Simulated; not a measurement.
# HfS₂F (slab): what the fields show

The calculation's input:

```
crystal:
  lattice:
    - [3.5128937073, 0.0, 0.0]
    - [-1.7564468537, 3.0422551913, 0.0]
    - [0.0, 0.0, 20.1400032732]
  atoms:
    - { symbol: Hf, position: [0.0, 0.0, 0.276564088] }
    - { symbol: S, position: [0.3333333333, 0.6666666667, 0.3545184763] }
    - { symbol: S, position: [0.3333333333, 0.6666666667, 0.1986096996] }
    - { symbol: F, position: [0.6666666667, 0.3333333333, 0.4622642383], spin: 1.0 }
basis:
  ecutwfc: 420
kpoints:
  mp_grid: { grid: [9, 9, 1] }
hamiltonian:
  xc: pbe
  pseudopotentials: { kind: paw, paw: { folder: soft_1 } }
  dispersion: d3bj
scf:
  occupations: { method: gaussian, width: 0.05 }
output:
  forces: true
  eigenvalues: true
  populations: true
  write_density: true
  write_potential: true
  elf: true
  volumetric_format: npy
magnetization:
  spin_polarized: true
efield:
  axis: 3
  dipole_correction: true
  ramp_width: 0.04
```

Command:

```sh
dft run input.yaml --threads 1 --pin off --max-ram 3072MiB --backend cpu --events-out ev --progress --plain --runs-dir out
```

A point of a scan over the structure, not its minimum; not relaxed (largest force 0.6 eV/Å); PAW files of the earlier set (soft_1); spin-polarised.

These are results of DFT PBE+D3(BJ), scalar-relativistic, plane waves, PAW, not measurements.

The density is the valence pseudo-density of a PAW calculation; it isn't the true density close to the nuclei.

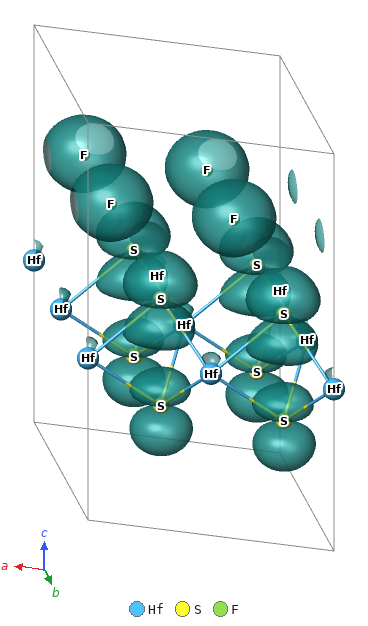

Figure 1. Isosurface of the spin density (up minus down) at +0.008 e/Å³ (teal), seen at an oblique angle. Sticks mark near contacts.

**Where is the spin, and how is it ordered?**

The spin density sits on F: +0.7 μB in one cell of 4 atoms, with smaller moments on other sites: S (up to +0.14 μB): a single local moment. The cell of the calculation (4 atoms) carries 1.0 μB of net spin moment.

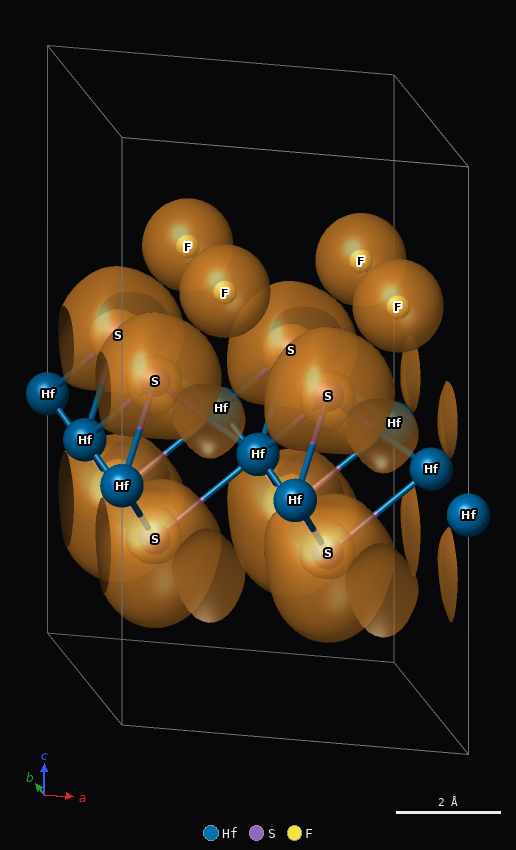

Figure 2. Isosurface of the ELF at 0.65 (orange), seen slightly off an axis. Only the valence region is drawn (cores and ρ < 0.01 e/Å³ removed). Sticks mark near contacts.

**What do the ELF domains correspond to?**

The ELF exceeds this value in one region wrapped around F (its valence shell) and two regions wrapped around S (the valence shell of each), counted in one cell of 4 atoms. Counts are for one cell; the picture repeats the cell along the surface.


Hf–S (2.56 Å): the ELF peaks at about 0.85 in the valence shell of S, 0.8 Å from its nucleus, and is about 0.40 at the midpoint. S–F (2.97 Å): the ELF peaks at about 0.90 in the valence shell of S, 0.9 Å from its nucleus, and drops to about 0.05 between the two atoms: no localised pair shows between them.

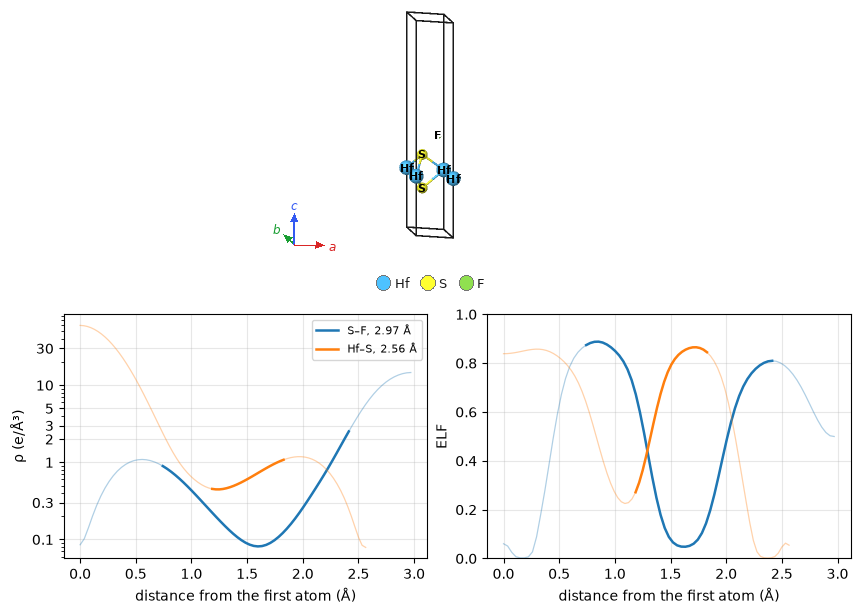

Figure 3. Valence pseudo-density and electron localisation function along straight lines between neighbouring atoms. Thin, pale parts lie inside the atomic spheres. The structure is drawn too.

**What can be read from the curves?**

S–F (2.97 Å): ρ at the midpoint is about 0.09 e/Å³; the ELF peaks at about 0.90 in the valence shell of S, 0.9 Å from its nucleus, and drops to about 0.05 between the two atoms; no shared electron pair shows on this line.
Hf–S (2.56 Å): the density is about 0.45 e/Å³ at the midpoint; the ELF peaks at about 0.85 in the valence shell of S, 0.8 Å from its nucleus, and is about 0.40 at the midpoint.

**Does the calculation make it a metal, or give it a gap?**

It is gapless in this calculation (a metal or semimetal).

Time and hardware: the PBE+D3(BJ) single point behind this (4 atoms in its input) needed 28 s of wall time on one thread of Arm Neoverse V1, with a peak memory of 0.46 GiB. The host was shared, so the time is rough. The program was a development build.
